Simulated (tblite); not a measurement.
# One shape, several levels: C2ClF3 (chlorotrifluoroethylene)

We compute a comparison of 3 runs (GFN1-xTB, GFN2-xTB, IPEA1-xTB) of C2ClF3 (chlorotrifluoroethylene). Input form: a Python script.

Program for the calculation: tblite 0.8.0.

14 further runs of the same task are left out: 14 set aside as unsound or not needed.

**1. Starting point**

C2ClF3: 6 atoms, total charge 0, spin state singlet. As SMILES, `FC(F)=C(F)Cl`. One bond was lengthened or shortened from a relaxed shape.

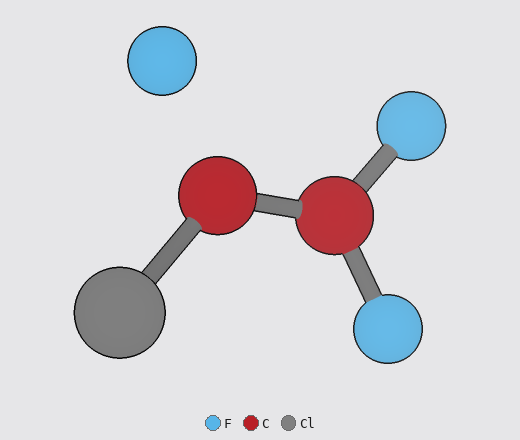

The structure, seen from a chosen angle (fluorine blue, carbon red, chlorine grey).

**2. Energy and gradient at GFN1-xTB (run 1)**

Input file geom.xyz:

```xyz
6

F      0.583447    -1.709562     0.229242
C     -0.247093    -0.687152     0.333082
F     -1.347383    -1.019942     0.984942
C     -0.018913     0.531528    -0.152548
F      1.284840     0.841200    -0.899610
Cl    -1.105173     1.841978    -0.007888
```

Input file script.py:

```python
"""GFN1-xTB energy and gradient"""
import json
import numpy as np
from tblite.interface import Calculator
from tblite.interface import symbols_to_numbers

symbols = list(map(str, np.loadtxt("geom.xyz", skiprows=2, usecols=0, dtype=str, ndmin=1)))
numbers = np.array(symbols_to_numbers(symbols))
positions = np.loadtxt("geom.xyz", skiprows=2, usecols=(1, 2, 3), ndmin=2) / 0.529177210903

calculator = Calculator("GFN1-xTB", numbers, positions, charge=0, uhf=0)
calculator.set("accuracy", 0.1)
result = calculator.singlepoint()

print(f"total energy: {result.get('energy') * 627.5095:.8f} kcal/mol")
eps = np.atleast_2d(result.get("orbital-energies")) * 27.211386
occ = np.atleast_2d(result.get("orbital-occupations"))
filled = occ.sum(axis=0) if eps.shape[0] == 1 else occ[0]
homo = np.nonzero(filled > 0.5)[0].max()
print(f"HOMO {eps[0, homo]:.4f} eV")
if homo + 1 < eps.shape[1]:
    print(f"LUMO {eps[0, homo + 1]:.4f} eV, gap {eps[0, homo + 1] - eps[0, homo]:.4f} eV")
mu = result.get("dipole") * 2.541746
print(f"|mu|: {np.linalg.norm(mu):.4f} D, components " + " ".join(f"{c:.4f}" for c in mu))
q = result.get("charges")
g = result.get("gradient")
print("atom     charge      dE/dx        dE/dy        dE/dz   (Eh/bohr)")
for i, s in enumerate(symbols):
    print(f"{s:<2}{i + 1:<3} {q[i]:9.4f} {g[i, 0]:12.7f} {g[i, 1]:12.7f} {g[i, 2]:12.7f}")
print(f"gradient norm {np.linalg.norm(g):.6f} Eh/bohr")
out = {k: np.asarray(result.get(k)).tolist() for k in ("energy", "gradient", "charges", "dipole", "orbital-energies", "orbital-occupations")}
out.update(symbols=symbols, positions=(positions * 0.529177210903).tolist())
json.dump(out, open("results.json", "w"))
```

Started as:

```bash
$ python script.py
```

Log:

```text
------------------------------------------------------------
  cycle        total energy    energy error   density error
------------------------------------------------------------
      1     -23.62500005269  -2.3702130E+01   5.6337967E-01
      2     -23.83917564321  -2.1417559E-01   3.1438777E-01
      3     -23.84010161847  -9.2597526E-04   1.5475458E-01
      4     -23.83968774380   4.1387467E-04   2.2134602E-02
      5     -23.84029467061  -6.0692681E-04   4.4885505E-03
      6     -23.84031620692  -2.1536307E-05   3.5913816E-04
      7     -23.84031642834  -2.2142423E-07   1.4298980E-04
      8     -23.84031645978  -3.1439871E-08   2.1946021E-05
      9     -23.84031645997  -1.9188207E-10   9.3831466E-06
     10     -23.84031646007  -9.6861186E-11   1.9624086E-06
------------------------------------------------------------

 total:                                   0.010 sec
total energy: -14960.02506170 kcal/mol
HOMO -12.4575 eV
LUMO -7.8674 eV, gap 4.5901 eV
|mu|: 1.6315 D, components -1.4162 0.6211 0.5198
atom     charge      dE/dx        dE/dy        dE/dz   (Eh/bohr)
F 1     -0.1998    0.0038648   -0.0052074   -0.0003354
C 2      0.4354   -0.0137130   -0.0014416    0.0073012
F 3     -0.2100   -0.0043083   -0.0050201    0.0036771
C 4      0.2221   -0.0428107   -0.0180813    0.0269398
F 5     -0.2659    0.0704403    0.0198107   -0.0413088
Cl6      0.0182   -0.0134730    0.0099397    0.0037261
gradient norm 0.102875 Eh/bohr
```

It took 0.92 s on 1 thread of Intel Xeon at 2.50GHz (Skylake/Cascade Lake), shared host.

**3. Energy and gradient at GFN2-xTB (run 2)**

Input file job.py:

```python
# GFN2-xTB energy and gradient
import json
import numpy as np
from tblite.interface import Calculator
from tblite.interface import symbols_to_numbers

geometry = """
F      0.583447    -1.709562     0.229242
C     -0.247093    -0.687152     0.333082
F     -1.347383    -1.019942     0.984942
C     -0.018913     0.531528    -0.152548
F      1.284840     0.841200    -0.899610
Cl    -1.105173     1.841978    -0.007888
"""
lines = [l.split() for l in geometry.strip().splitlines()]
symbols = [l[0] for l in lines]
numbers = np.array(symbols_to_numbers(symbols))
positions = np.array([l[1:4] for l in lines], float) / 0.529177210903

calc = Calculator("GFN2-xTB", numbers, positions, charge=0, uhf=0)
calc.set("accuracy", 0.1)
calc.add("spin-polarization", 1.0)
sp = calc.singlepoint()

print(f"total energy: {sp.get('energy') * 2625.4996:.8f} kJ/mol")
eps = np.atleast_2d(sp.get("orbital-energies")) * 27.211386
occ = np.atleast_2d(sp.get("orbital-occupations"))
filled = occ.sum(axis=0) if eps.shape[0] == 1 else occ[0]
homo = np.nonzero(filled > 0.5)[0].max()
print("  MO   occupation   energy/eV")
for i in range(max(0, homo - 4), min(eps.shape[1], homo + 5)):
    print(f"{i + 1:4d} {filled[i]:10.4f} {eps[0, i]:12.4f}")
mu = sp.get("dipole") * 2.541746
print(f"dipole: {np.linalg.norm(mu):.4f} D, components " + " ".join(f"{c:.4f}" for c in mu))
q = sp.get("charges")
g = sp.get("gradient")
print("atom     charge      dE/dx        dE/dy        dE/dz   (Eh/bohr)")
for i, s in enumerate(symbols):
    print(f"{s:<2}{i + 1:<3} {q[i]:9.4f} {g[i, 0]:12.7f} {g[i, 1]:12.7f} {g[i, 2]:12.7f}")
print(f"gradient norm {np.linalg.norm(g):.6f} Eh/bohr")
out = {k: np.asarray(sp.get(k)).tolist() for k in ("energy", "gradient", "charges", "dipole", "orbital-energies", "orbital-occupations")}
out.update(symbols=symbols, positions=(positions * 0.529177210903).tolist())
json.dump(out, open("results.json", "w"))
```

Started as:

```bash
$ python job.py
```

Log:

```text
------------------------------------------------------------
  cycle        total energy    energy error   density error
------------------------------------------------------------
      1     -22.77074802524  -2.2853229E+01   1.6716408E-01
      2     -22.95465945062  -1.8391143E-01   6.5066262E-02
      3     -22.96067307904  -6.0136284E-03   3.7712350E-02
      4     -22.96065560511   1.7473924E-05   1.0976512E-02
      5     -22.96119785185  -5.4224673E-04   5.9976940E-03
      6     -22.96147873936  -2.8088751E-04   2.5933776E-03
      7     -22.96150244655  -2.3707196E-05   1.8225510E-03
      8     -22.96152198625  -1.9539695E-05   1.0756233E-03
      9     -22.96152871712  -6.7308708E-06   3.0438424E-04
     10     -22.96152909221  -3.7509557E-07   4.4990913E-05
     11     -22.96152909696  -4.7449582E-09   2.1290337E-05
     12     -22.96152909868  -1.7276882E-09   1.0028799E-05
     13     -22.96152909912  -4.3281645E-10   5.0033735E-06
     14     -22.96152909920  -7.8490103E-11   1.3808398E-06
------------------------------------------------------------

 total:                                   0.055 sec
total energy: -60285.48546533 kJ/mol
  MO   occupation   energy/eV
  14     1.0000     -15.0692
  15     1.0000     -14.0614
  16     1.0000     -13.8216
  17     1.0000     -13.1864
  18     1.0000     -12.3583
  19     0.0000      -7.9752
  20     0.0000      -6.5037
  21     0.0000      -5.1052
  22     0.0000      -1.0765
dipole: 1.8265 D, components -1.5300 0.8610 0.5037
atom     charge      dE/dx        dE/dy        dE/dz   (Eh/bohr)
F 1     -0.1337    0.0034429   -0.0026531   -0.0009033
C 2      0.3191   -0.0110062   -0.0001396    0.0055508
F 3     -0.1415   -0.0035396   -0.0021285    0.0024113
C 4      0.1754   -0.0414274   -0.0207754    0.0270666
F 5     -0.2063    0.0643219    0.0177016   -0.0376023
Cl6     -0.0129   -0.0117916    0.0079950    0.0034769
gradient norm 0.095680 Eh/bohr
```

Wall time 0.73 s (1 thread of Intel Xeon at 2.50GHz (Skylake/Cascade Lake), shared host).

**4. Energy and gradient at IPEA1-xTB (run 3)**

Input file molecule.xyz:

```xyz
6

F      0.583447    -1.709562     0.229242
C     -0.247093    -0.687152     0.333082
F     -1.347383    -1.019942     0.984942
C     -0.018913     0.531528    -0.152548
F      1.284840     0.841200    -0.899610
Cl    -1.105173     1.841978    -0.007888
```

Input file job.py:

```python
# IPEA1-xTB energy and gradient
import json
import numpy as np
from tblite.interface import Calculator
from tblite.interface import symbols_to_numbers

symbols = list(map(str, np.loadtxt("molecule.xyz", skiprows=2, usecols=0, dtype=str, ndmin=1)))
numbers = np.array(symbols_to_numbers(symbols))
positions = np.loadtxt("molecule.xyz", skiprows=2, usecols=(1, 2, 3), ndmin=2) / 0.5291772

xtb = Calculator("IPEA1-xTB", numbers, positions, charge=0, uhf=0)
xtb.set("accuracy", 0.1)
xtb.add("spin-polarization", 1.0)
wfn = xtb.singlepoint()

print(f"Energy: {wfn.get('energy') * 27.211386:.8f} eV")
eps = np.atleast_2d(wfn.get("orbital-energies")) * 27.211386
occ = np.atleast_2d(wfn.get("orbital-occupations"))
filled = occ.sum(axis=0) if eps.shape[0] == 1 else occ[0]
homo = np.nonzero(filled > 0.5)[0].max()
print("  MO   occupation   energy/eV")
for i in range(max(0, homo - 4), min(eps.shape[1], homo + 5)):
    print(f"{i + 1:4d} {filled[i]:10.4f} {eps[0, i]:12.4f}")
mu = wfn.get("dipole") * 2.541746
print(f"Dipole moment: {np.linalg.norm(mu):.4f} D, components " + " ".join(f"{c:.4f}" for c in mu))
q = wfn.get("charges")
g = wfn.get("gradient")
print("atom     charge      dE/dx        dE/dy        dE/dz   (Eh/bohr)")
for i, s in enumerate(symbols):
    print(f"{s:<2}{i + 1:<3} {q[i]:9.4f} {g[i, 0]:12.7f} {g[i, 1]:12.7f} {g[i, 2]:12.7f}")
print(f"gradient norm {np.linalg.norm(g):.6f} Eh/bohr")
out = {k: np.asarray(wfn.get(k)).tolist() for k in ("energy", "gradient", "charges", "dipole", "orbital-energies", "orbital-occupations")}
out.update(symbols=symbols, positions=(positions * 0.529177210903).tolist())
json.dump(out, open("results.json", "w"))
```

Started as:

```bash
$ python job.py
```

Log:

```text
------------------------------------------------------------
  cycle        total energy    energy error   density error
------------------------------------------------------------
      1     -25.06099847250  -2.5162767E+01   3.2379818E-01
      2     -25.26525761041  -2.0425914E-01   2.0805447E-01
      3     -25.25530205401   9.9555564E-03   1.2622643E-01
      4     -25.21540615869   3.9895895E-02   1.0145427E-01
      5     -25.31812570141  -1.0271954E-01   5.9158693E-03
      6     -25.31828599293  -1.6029152E-04   1.7338937E-03
      7     -25.31831645475  -3.0461820E-05   3.2632256E-04
      8     -25.31831678397  -3.2921447E-07   8.8177990E-05
      9     -25.31831684412  -6.0154569E-08   2.1379964E-05
     10     -25.31831684881  -4.6879940E-09   3.2667309E-07
------------------------------------------------------------

 total:                                   0.036 sec
Energy: -688.94649264 eV
  MO   occupation   energy/eV
  14     1.0000     -16.0522
  15     1.0000     -15.0846
  16     1.0000     -14.5728
  17     1.0000     -13.9214
  18     1.0000     -12.4676
  19     0.0000      -7.2237
  20     0.0000      -7.0615
  21     0.0000      -6.4837
  22     0.0000      -4.1032
Dipole moment: 1.3396 D, components -1.1549 -0.2149 0.6437
atom     charge      dE/dx        dE/dy        dE/dz   (Eh/bohr)
F 1     -0.1076    0.0075844   -0.0143684    0.0005990
C 2      0.2514   -0.0155762   -0.0063355    0.0097242
F 3     -0.0995   -0.0075570   -0.0090330    0.0065226
C 4      0.1613   -0.0435871   -0.0232551    0.0289037
F 5     -0.1978    0.0905379    0.0223297   -0.0521409
Cl6     -0.0078   -0.0314020    0.0306624    0.0063915
gradient norm 0.132214 Eh/bohr
```

Wall time 0.8 s (1 thread of Intel Xeon at 2.50GHz (Skylake/Cascade Lake), shared host).

**5. All runs side by side**

| run | level | spin polarization | energy (Eh) | dipole moment (D) | HOMO energy (eV) | LUMO energy (eV) | wall time |
| --- | --- | --- | --- | --- | --- | --- | --- |
| 1 | GFN1-xTB | – | -23.840316 | 1.63 | -12.46 | -7.87 | 0.92 s |
| 2 | GFN2-xTB | 1 | -22.961529 | 1.83 | -12.36 | -7.98 | 0.73 s |
| 3 | IPEA1-xTB | 1 | -25.318317 | 1.34 | -12.47 | -7.22 | 0.8 s |

**6. Results**

```
                       quantity         value
            run 3: total energy  -25.31832 Eh
           run 3: dipole moment        1.34 D
             run 3: HOMO energy     -12.47 eV
             run 3: LUMO energy      -7.22 eV
           run 3: HOMO–LUMO gap       5.24 eV
run 3: largest force on an atom    5.494 eV/Å
```

The dipole moment (its size) runs from 1.34 D (IPEA1-xTB) to 1.83 D (GFN2-xTB). The HOMO–LUMO gap runs from 4.38 eV (GFN2-xTB) to 5.24 eV (IPEA1-xTB). Force-field and semi-empirical energies have zeros of their own, so their totals don't compare. All runs together took 2.5 s, the longest 0.92 s.
